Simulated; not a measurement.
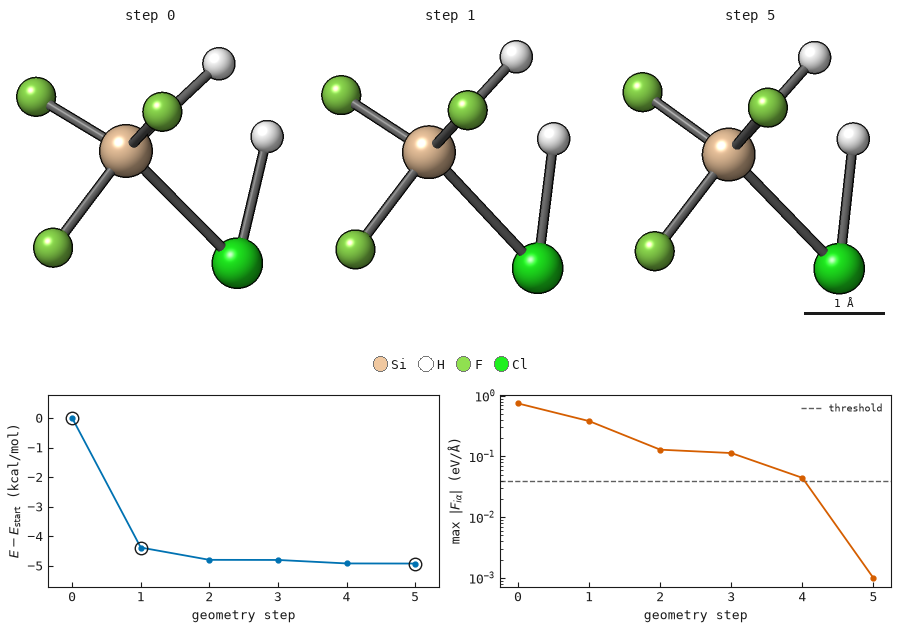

Frames of a constrained relaxation of SiH2ClF3, marked on the history of the run. Style: ball-and-stick. Shown at a tilt.

The reaction that was planned forms Si1–Cl7, H2–H6 and breaks Si1–H2, H6–Cl7 (atoms numbered from 1 in input order).

Method: RKS PBE0-D4/def2-SVP. Settings: held fixed: the distance between atoms 1 (Si) and 7 (Cl), the distance between atoms 2 (H) and 6 (H), the distance between atoms 1 (Si) and 2 (H), the distance between atoms 6 (H) and 7 (Cl), counting from 1; force threshold 0.04 eV/Å; at most 150 steps.

What happens along the run?

Answer. The energy falls by 4.92 kcal/mol in 5 geometry steps. Largest force component left free by the constraints: 0.75 eV/Å at the start, 0.00099 eV/Å at the end. An H atom moves most after the best rigid fit: 0.21 Å. Largest moves by element: H 0.21 Å, F 0.11 Å, Cl 0.07 Å, Si 0.06 Å. Among the contacts that change: F–Si 1.592 → 1.606 Å. Bond angles that change, for instance: Si–Cl–H 64.5° → 55.3°, H–Si–Cl 77.8° → 83.9°, H–Si–F 88.8° → 82.7°. Cost: 16 s on 4 threads of Intel Xeon @ 2.50GHz (shared host). From step 0 to 1: an H atom moves most (0.21 Å), energy −4.38 kcal/mol. From step 1 to 5: an F atom moves most (0.04 Å), energy −0.54 kcal/mol.
